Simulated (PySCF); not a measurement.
Ionisation energy of neutral radon ([Rn] → [Xe] 4f¹⁴ 5d¹⁰ 6s² 6p⁵). PySCF, ANO-RCC-VTZP, spin-free X2C-1e, unrestricted single determinants, no spin-orbit coupling. Methods marked “subvalence” freeze 60 core electrons.

The results, method by method:

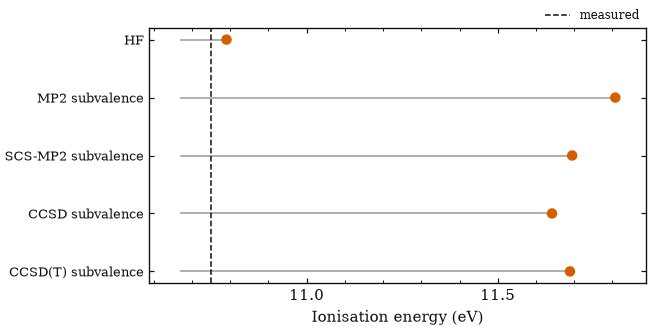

```tsv
Method	Ionisation energy (eV)
HF	10.79
MP2 subvalence	11.81
SCS-MP2 subvalence	11.69
CCSD subvalence	11.64
CCSD(T) subvalence	11.69
```

The values run from 10.79 eV (HF) to 11.81 eV (MP2 subvalence). The measured value is 10.75 eV; nearest to it come HF (+0.04) and CCSD subvalence (+0.89), furthest MP2 subvalence (+1.06 eV). These values lack spin-orbit coupling; with the first-order correction of −1.1 eV added, MP2 subvalence comes nearest (−0.05).
